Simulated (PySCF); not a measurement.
# Core-level calculation of CH2BrF3

The run: core-level calculation of CH2BrF3. Method and program: delta-SCF UKS SCAN, pcX-2 on the ionised atom, pcseg-1 elsewhere, spin-free X2C (PySCF 2.14.0).

Figures and captions count atoms from 1; the log counts them from 0 in places.

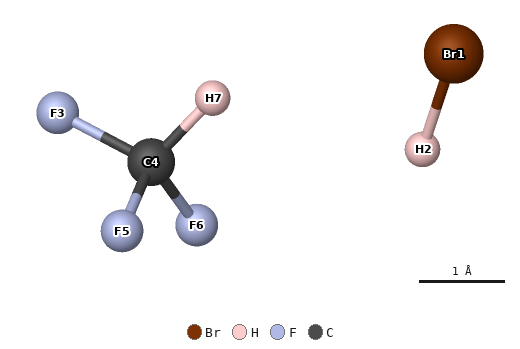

Fig. 1: The input geometry (ball-and-stick view, seen at a tilt; atoms are numbered from 1 in the order of the input).

### Input
```
{"job": {"kind": "xps", "holes": 3}, "charge": 0, "multiplicity": 1, "parts": [{"atoms": "0-1", "charge": 0, "multiplicity": 1}, {"atoms": "2-6", "charge": 0, "multiplicity": 1}]}
Br     0.775902    -0.324928     0.375871
H     -0.374382     0.073987    -0.364900
F     -1.323816     3.447782     2.265737
C     -1.555061     2.148237     2.094744
F     -2.471608     1.759628     2.977931
F     -2.052887     1.968263     0.866705
H     -0.629154     1.568567     2.213547
```

The first line tells a small driver script what to run in PySCF; the rest is the geometry in Å.

Machine: 1 CPU thread, shared host.

Launch command:
```bash
OMP_NUM_THREADS=1 python <driver script> task.json out
```

### The program's output
```
ground state, core basis on atom 2 (F), 124 functions
  cycle   1  E = -2937.56209731  |g| = 8.16e-01
  cycle   2  E = -2937.37687805  |g| = 1.38e+00
  cycle   3  E = -2937.66666161  |g| = 6.07e-02
  cycle   4  E = -2937.66712326  |g| = 4.15e-02
  cycle   5  E = -2937.66742263  |g| = 1.07e-02
  cycle   6  E = -2937.66743916  |g| = 3.57e-03
  cycle   7  E = -2937.66743783  |g| = 8.25e-04
  cycle   8  E = -2937.66744352  |g| = 1.28e-04
  E(ground) = -2937.80439503 Eh
hole in F 1s of atom 2
  cycle   1  E = -2911.26940120  |g| = 2.58e+00
  cycle   2  E = -2909.27580022  |g| = 2.55e+00
[... 82 cycles left out ...]
  cycle   1  E = -312.02991489  |g| = 2.58e+00
  cycle   2  E = -311.84495576  |g| = 2.22e+00
  cycle   3  E = -312.78934990  |g| = 5.91e-01
  cycle   4  E = -312.84114744  |g| = 4.21e-01
  cycle   5  E = -312.89685828  |g| = 3.16e-02
  cycle   6  E = -312.89716151  |g| = 9.47e-03
  cycle   7  E = -312.89719220  |g| = 3.24e-03
  cycle   8  E = -312.89719399  |g| = 2.52e-03
  cycle   9  E = -312.89719555  |g| = 5.29e-04
  cycle  10  E = -312.89719522  |g| = 8.84e-05
  E(ion) = -312.89671937 Eh   <S^2> = 0.7572   hole on atom = 1.000   binding energy = 694.530 eV
```

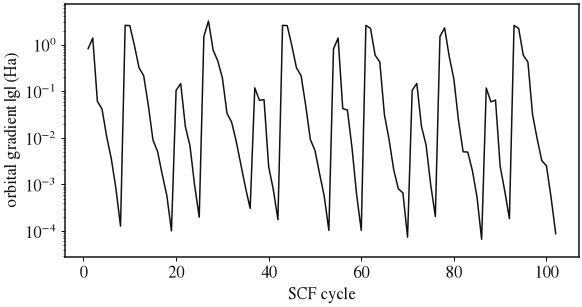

Fig. 2: Convergence of the self-consistent field: orbital gradient |g| against the SCF cycle. All cycles printed in the log are drawn one after another.

### Results in brief

| quantity | value |
| --- | --- |
| outcome | converged |
| wall time | 21 s |
| peak memory | 0.48 GiB |

Hardware: one thread of Arm Neoverse V1. The machine was shared with other jobs.
